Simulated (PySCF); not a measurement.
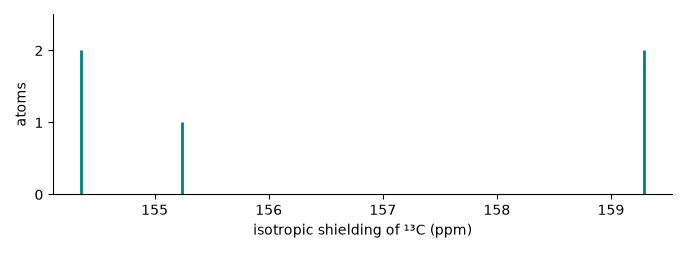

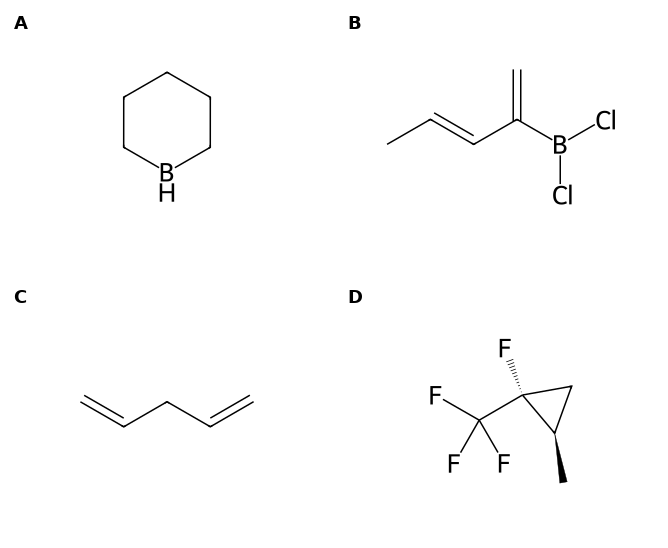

The sticks are computed shieldings of one of the molecules, for one fixed geometry (PBE0-D3(BJ)/def2-SVP) with near-equal lines merged to their mean. Low shielding means a high chemical shift. Method: GIAO PBE0/pcSseg-1 NMR shielding, non-relativistic, IEF-PCM chloroform (PySCF 2.14.0).

Which molecule gives this pattern?

Answer. A, `B1CCCCC1`. Its 5 C atoms give lines at 154.4 (2 atoms), 155.2, 159.3 (2 atoms) ppm.

Run times: 4 timed runs behind this (PBE0/pcSseg-1 NMR shielding; inputs of 13 to 17 atoms) took 7.5 to 27 s of wall time each, on one thread of Arm Neoverse V1 or Arm Neoverse V2. The hosts were shared, so the times are rough.
